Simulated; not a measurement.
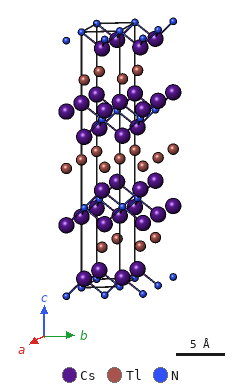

This is the input geometry for a relaxation of solid Cs$_{2}$TlN (built on the Ca2NCl-166 type type). A ball-and-stick model of the conventional cell (3 times the calculation's cell), repeated 2 × 2 × 1 with one cell outlined, seen slightly off an axis. Lengths and directions refer to the drawn axes.

Method: DFT, r2SCAN+rVV10, plane waves, PAW.

Input file:
```yaml
crystal:
  lattice:
    - [2.0257328584, 1.169557413, 9.2177408912]
    - [-2.0257328584, 1.169557413, 9.2177408912]
    - [0.0, -2.3391148203, 9.2177408919]
  atoms:
    - { symbol: Cs, position: [0.7223667116, 0.7223667116, 0.7223667116] }
    - { symbol: Cs, position: [0.2776332884, 0.2776332884, 0.2776332884] }
    - { symbol: Tl, position: [0.5, 0.5, 0.5] }
    - { symbol: "N", position: [0.0, 0.0, 0.0] }
kpoints:
  mp_grid: { grid: [6, 6, 6] }
hamiltonian:
  xc: r2scan
  dispersion: rvv10
scf:
  occupations: { method: fermi_dirac, width: 0.03 }
relax:
  f_tol: 0.01
  cell: {}
  max_steps: 120
output:
  write_density: true
  write_potential: true
  elf: true
  volumetric_format: npy
```

Launched with:
```bash
dft run input.yaml --threads 2 --pin off --max-ram 2211MiB --backend cpu --events-out ev --progress --plain --runs-dir out
```

Q: Predict the outcome.

A: Over 4 accepted moves (6 points after the start) the energy falls by 6.2 meV per cell of the calculation. The largest force component goes from 0.13 to under 0.0001 eV/Å. The pressure goes from 0.55 to 0.00 GPa. The line search rejected the trial step at point 1 of the run. At 1 point the geometry stayed and the basis and grid were re-selected for the new cell (energy shift of 0.1 meV per cell of the calculation at most each time). The largest moves relative to the cell, 0.009 Å, are those of Cs1 and Cs2. Cs2 goes along −c. Tl and N stay in place. The drawn cell changes as follows: a = b 4.051 → 4.083 Å (+0.8 %), c 27.653 → 27.848 Å (+0.7 %); the volume changes by +2.3 %. Some distances before and after: Cs1–N4 2.801 → 2.827 Å. The space group stays R-3m (No. 166).

The structure at the end:

```xyz
4
Lattice="2.0417 1.1788 9.2828 -2.0417 1.1788 9.2828 0.0000 -2.3575 9.2828" Properties=species:S:1:pos:R:3 pbc="T T T"
Cs    0.0000    0.0000   20.1260
Cs    0.0000    0.0000    7.7225
Tl    0.0000    0.0000   13.9242
N     0.0000   -2.3575    9.2828
```

Timing: the r2SCAN+rVV10 relaxation behind this (4 atoms in its input) took 2.3 min of wall time on 2 threads of Arm Neoverse V1, with a peak memory of 0.97 GiB. The host was shared with other jobs. The program was a development build.
